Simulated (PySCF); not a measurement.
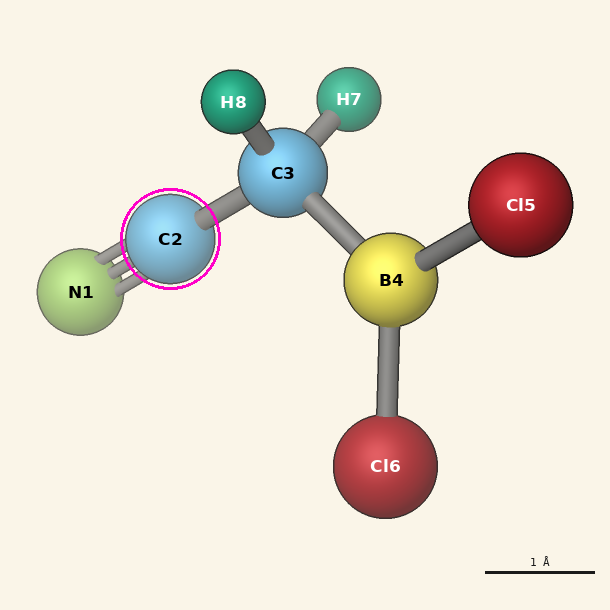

Orthographic view. Atoms fade into the background with distance from the viewer. The geometry was computed by an optimisation with PBE0-D3(BJ)/def2-SVP. No frequency run is at hand to confirm it as a minimum.

> Which atoms are bonded to the circled atom?

The circled atom is C2; it is bonded to N1, C3.

> Which atom is farthest from the viewer?

N1, 1.6 Å behind the mean position.

> Of C3 and H8, which is nearer the viewer?

H8; the bond to C3 points away from the viewer, so it looks shorter than its 1.10 Å.

> Which two atoms are farthest apart in space?

N1 and Cl5, 5.26 Å.

Time and hardware: the PBE0-D3(BJ)/def2-SVP geometry optimisation behind this (8 atoms in its input) took 72 s (wall time) on one thread (processor not recorded).
